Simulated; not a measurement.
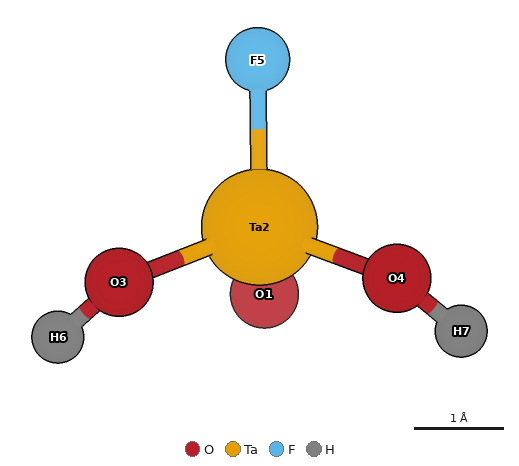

Starting structure of TaH2O3F. A ball-and-stick model, seen at a tilt.

The start comes from PBE-D4/def2-SVP.

These are results of RKS PBE0-D4/def2-TZVP, not measurements.

Input file:
```yaml
crystal:
  periodic: [false, false, false]
  atoms:
    - {symbol: O, position_ang: [-1.390022, -1.142675, 0.079054]}
    - {symbol: Ta, position_ang: [-0.286292, 0.197630, 0.170339]}
    - {symbol: O, position_ang: [1.234041, -0.376285, 1.184177]}
    - {symbol: O, position_ang: [0.255418, 0.619794, -1.617702]}
    - {symbol: F, position_ang: [-1.190783, 1.651606, 1.003515]}
    - {symbol: H, position_ang: [1.430319, -1.232498, 1.601270]}
    - {symbol: H, position_ang: [0.008419, 0.214428, -2.466353]}
basis:
  gaussian: {orbitals: def2-TZVP}
hamiltonian: {xc: pbe0, dispersion: d4}
relax: {f_tol: 0.005, max_steps: 150}
```

Run as
```bash
dft run in.yaml --threads 4 --pin off --events-out ev --progress --plain --max-ram 10444MiB
```

Question: Where does the relaxation end?

Answer: F5 moves most after the best rigid fit: 0.052 Å. Largest moves by element: F 0.052 Å, H 0.036 Å, Ta 0.032 Å, O 0.015 Å. Near-neighbour distances that change, for instance: O1–Ta2 1.739 → 1.717 Å, Ta2–F5 1.904 → 1.885 Å, Ta2–O3 1.915 → 1.899 Å, O3–H6 0.972 → 0.958 Å. Over 5 geometry steps the energy falls by 1.07 kcal/mol. The largest force component goes from 1 to 0.0012 eV/Å.

The structure at the end:

```xyz
7

O    -1.3900   -1.1468    0.0778
Ta   -0.2879    0.1678    0.1603
O     1.2250   -0.3720    1.1727
O     0.2550    0.6154   -1.6033
F    -1.1498    1.6292    0.9812
H     1.4132   -1.2022    1.6111
H    -0.0044    0.2406   -2.4455
```

After the run, drawn alike:

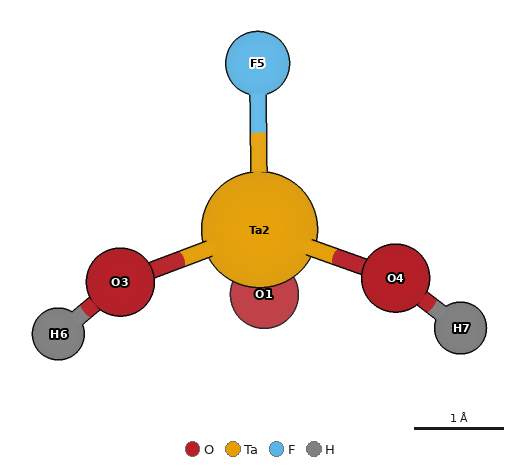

A run of the PBE0-D4/def2-TZVP relaxation behind this (7 atoms in its input) needed 78 s of wall time on 4 threads of AMD EPYC. The host was shared, so the time is rough. The program was a development build.
